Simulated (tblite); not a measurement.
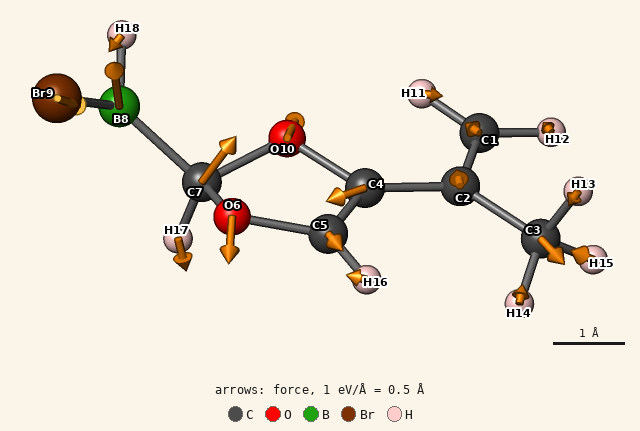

Starting geometry of C6H8BBrO2 with the computed forces as orange arrows. Style: ball-and-stick. Shown from a free direction.

Computed with GFN2-xTB geometry optimisation, gas phase in tblite 0.8.0. 

**What follows when this structure is relaxed?**

It isn't relaxed: the largest force vector, on B8, is 2.66 eV/Å. The final displacements follow the starting forces only in part (cosine between the two patterns 0.31). Over 70 geometry steps the energy falls by 88.2 kJ/mol. H13 moves most after the best rigid fit: 0.65 Å. Largest moves by element: H 0.65 Å, Br 0.34 Å, B 0.33 Å, O 0.22 Å, C 0.17 Å. Near-neighbour distances that change, for instance: B8–Br9 2.021 → 1.837 Å, C7–H17 1.085 → 1.126 Å, C3–H15 1.118 → 1.086 Å, C3–H13 1.108 → 1.089 Å. Among the angles between lasting bonds that change: C3–C2–C4 124.2° → 115.8°, O6–C7–O10 100.4° → 107.4°, C4–C5–H16 125.5° → 132.5°. Among other motions, torsion angles change about C2–C3 by about 30°.

Timing: the GFN2-xTB geometry optimisation behind this (18 atoms in its input) needed 1.1 s on one thread of Arm Neoverse N1, with a peak memory of 0.18 GiB. The host was shared with other jobs, which can slow a run.
